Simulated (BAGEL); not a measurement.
# SiH4O3 (SMILES O[SiH](O)O): HF/3-21G (density fitting with qzvpp-jkfit)

What is the energy change on altering one bond length of SiH4O3 at HF/3-21G (density fitting with qzvpp-jkfit)? 

Program for the calculation: BAGEL 1.2.2.

3 further runs of the same task are left out: 1 that didn't finish, 2 set aside as unsound or not needed.

**1. Starting point**

SiH4O3 has 8 atoms, charge 0, and is taken as a singlet. SMILES: `O[SiH](O)O`. The shape is that of a PBE0-D4/def2-TZVP optimisation. This is one conformer, not always the lowest.

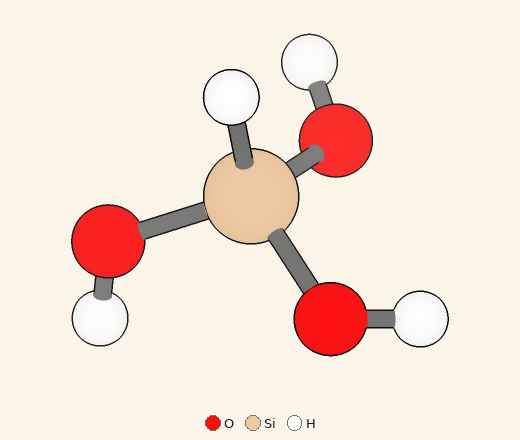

The structure, seen from a chosen angle (oxygen red, silicon light orange, hydrogen white).

**2. A single-point energy at HF/3-21G (density fitting with qzvpp-jkfit)**

The input, input.json:

```json
{ "bagel" : [

{
  "title" : "molecule",
  "basis" : "3-21g",
  "df_basis" : "qzvpp-jkfit",
  "angstrom" : true,
  "geometry" : [
    { "atom" : "O", "xyz" : [    0.057900,    1.618800,   -0.225000 ] },
    { "atom" : "Si", "xyz" : [   -0.171600,    0.082600,    0.269200 ] },
    { "atom" : "O", "xyz" : [    1.169300,   -0.861100,    0.196500 ] },
    { "atom" : "O", "xyz" : [   -1.250800,   -0.639700,   -0.721300 ] },
    { "atom" : "H", "xyz" : [    0.176800,    1.769800,   -1.164500 ] },
    { "atom" : "H", "xyz" : [   -0.642800,    0.209400,    1.662000 ] },
    { "atom" : "H", "xyz" : [    1.894900,   -0.655000,    0.786800 ] },
    { "atom" : "H", "xyz" : [   -1.141700,   -1.581700,   -0.859700 ] }
  ]
},
{ "title" : "hf" },
{ "title" : "print", "file" : "orbitals.molden", "orbitals" : true }

]}
```

Launch:

```console
BAGEL_NUM_THREADS=1 BAGEL input.json > input.out
```

What it wrote:

```text
* using 1 threads per process

  ===============================================================
  ===============================================================

  *** Geometry ***

  { "atom" : "O", "xyz" : [      0.109415,      3.059089,     -0.425188 ] },
  { "atom" : "Si", "xyz" : [     -0.324277,      0.156091,      0.508714 ] },
  { "atom" : "O", "xyz" : [      2.209657,     -1.627243,      0.371331 ] },
  { "atom" : "O", "xyz" : [     -2.363669,     -1.208858,     -1.363059 ] },
  { "atom" : "H", "xyz" : [      0.334104,      3.344437,     -2.200586 ] },
  { "atom" : "H", "xyz" : [     -1.214716,      0.395709,      3.140725 ] },
  { "atom" : "H", "xyz" : [      3.580842,     -1.237771,      1.486837 ] },
  { "atom" : "H", "xyz" : [     -2.157500,     -2.988980,     -1.624598 ] },

  Number of auxiliary basis functions:      431

  Since a DF basis is specified, we compute 2- and 3-index integrals:
    o Being stored without compression. Storage requirement is 0.008 GB

  Number of basis functions:       48
  Number of electrons      :       42

    * METHOD: MOLECULE                             0.21

  *** RHF ***

  === Nuclear Repulsion ===
   189.2501223718

      * DIIS with orbital gradients will be used.

  === RHF iteration (3-21g) ===
      0       -512.97340683          0.03729827           0.04
      1       -513.14107800          0.01996760           0.04
      2       -513.20034504          0.00123866           0.04
      3       -513.20086972          0.00017424           0.04
      4       -513.20088392          0.00005328           0.04
      5       -513.20088470          0.00001878           0.04
      6       -513.20088481          0.00000358           0.04
      7       -513.20088482          0.00000067           0.04
      8       -513.20088482          0.00000027           0.04
      9       -513.20088482          0.00000009           0.04
     10       -513.20088482          0.00000002           0.04
     11       -513.20088482          0.00000001           0.04
    * SCF iteration converged.

    * Permanent dipole moment:
           (   -0.698784,     0.456890,    -0.046849) a.u.

    * METHOD: HF                                   0.58

    * METHOD: PRINT                                0.01

  ===============================================================
```

It took 0.97 s on 1 thread of Arm Neoverse N1, shared host; peak memory 0.081 GiB.

**3. The distorted shape, same level**

The input, hf.json:

```json
{ "bagel" : [

{
  "title" : "molecule",
  "basis" : "3-21g",
  "df_basis" : "qzvpp-jkfit",
  "angstrom" : true,
  "geometry" : [
    { "atom" : "O", "xyz" : [      -0.050942,       1.587884,      -0.313547 ] },
    { "atom" : "Si", "xyz" : [      -0.280442,       0.051684,       0.180653 ] },
    { "atom" : "O", "xyz" : [       1.060458,      -0.892016,       0.107953 ] },
    { "atom" : "O", "xyz" : [      -1.359642,      -0.670616,      -0.809847 ] },
    { "atom" : "H", "xyz" : [       0.067958,       1.738884,      -1.253047 ] },
    { "atom" : "H", "xyz" : [      -0.751642,       0.178484,       1.573453 ] },
    { "atom" : "H", "xyz" : [       1.894900,      -0.655000,       0.786800 ] },
    { "atom" : "H", "xyz" : [      -1.250542,      -1.612616,      -0.948247 ] }
  ]
},

{
  "title" : "hf"
},

{
  "title" : "print",
  "file" : "orbitals.molden",
  "orbitals" : true
}

]}
```

Launch:

```console
BAGEL_NUM_THREADS=1 BAGEL hf.json > hf.out
```

What it wrote:

```text
* using 1 threads per process

  ===============================================================
  ===============================================================

  *** Geometry ***

  { "atom" : "O", "xyz" : [     -0.096266,      3.000666,     -0.592518 ] },
  { "atom" : "Si", "xyz" : [     -0.529959,      0.097669,      0.341385 ] },
  { "atom" : "O", "xyz" : [      2.003975,     -1.685666,      0.204002 ] },
  { "atom" : "O", "xyz" : [     -2.569351,     -1.267281,     -1.530389 ] },
  { "atom" : "H", "xyz" : [      0.128422,      3.286015,     -2.367916 ] },
  { "atom" : "H", "xyz" : [     -1.420398,      0.337286,      2.973395 ] },
  { "atom" : "H", "xyz" : [      3.580842,     -1.237771,      1.486837 ] },
  { "atom" : "H", "xyz" : [     -2.363182,     -3.047403,     -1.791927 ] },

  Number of auxiliary basis functions:      431

  Since a DF basis is specified, we compute 2- and 3-index integrals:
    o Being stored without compression. Storage requirement is 0.008 GB

  Number of basis functions:       48
  Number of electrons      :       42

    * METHOD: MOLECULE                             0.22

  *** RHF ***

  === Nuclear Repulsion ===
   188.4277999016

      * DIIS with orbital gradients will be used.

  === RHF iteration (3-21g) ===
      0       -512.95339784          0.03769896           0.04
      1       -513.12254662          0.02057012           0.04
      2       -513.18608073          0.00141580           0.04
      3       -513.18673765          0.00033840           0.04
      4       -513.18676590          0.00013923           0.04
      5       -513.18677173          0.00001752           0.04
      6       -513.18677189          0.00000376           0.04
      7       -513.18677190          0.00000102           0.04
      8       -513.18677190          0.00000046           0.04
      9       -513.18677190          0.00000014           0.04
     10       -513.18677190          0.00000005           0.04
     11       -513.18677190          0.00000002           0.04
     12       -513.18677190          0.00000001           0.04
    * SCF iteration converged.

    * Permanent dipole moment:
           (   -0.741297,     0.456271,    -0.071017) a.u.

    * METHOD: HF                                   0.63

    * METHOD: PRINT                                0.01

  ===============================================================
```

It took 1 s on 1 thread of Arm Neoverse N1, shared host; peak memory 0.081 GiB.

**4. What came out**

Level: HF/3-21G (density fitting with qzvpp-jkfit).

| quantity | value |
| --- | --- |
| first shape: total energy | -513.20088 Eh |
| first shape: dipole moment | 2.13 D |
| first shape: HOMO energy | -12.70 eV |
| first shape: LUMO energy | 5.93 eV |
| first shape: HOMO–LUMO gap | 18.63 eV |
| distorted shape: total energy | -513.18677 Eh |
| distorted shape: dipole moment | 2.22 D |
| distorted shape: HOMO energy | -12.64 eV |
| distorted shape: LUMO energy | 5.28 eV |
| distorted shape: HOMO–LUMO gap | 17.92 eV |
| energy change with the O3–H7 bond stretched from 0.958 to 1.102 Å | 0.384 eV |

**Reading.** With the O3–H7 bond stretched from 0.958 to 1.102 Å the energy rises by 0.38 eV (37.1 kJ/mol). The first shape isn't relaxed at this level, so the change isn't measured from a minimum.
